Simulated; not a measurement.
```xyz
4
charge 0, multiplicity 1
C     0.3986    0.4048   -1.5805
C    -0.4671   -0.4216   -1.5586
H     1.1687    1.1397   -1.6010
H    -1.2372   -1.1565   -1.5370
```

Work out the structure from the coordinates.

The molecule is C₂H₂. This geometry has D∞h symmetry. All atoms lie on one line. Coordination: 2 C linear.

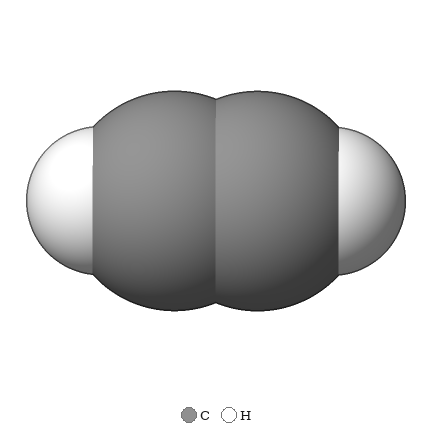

Simulated data, not a measurement (program: the program).

The CCSD(T)/def2-TZVPPD run behind this (4 atoms in its input) needed 1.2 s (wall time) on 4 threads of Arm Neoverse V1. The host was shared with other jobs. The program was a development build.
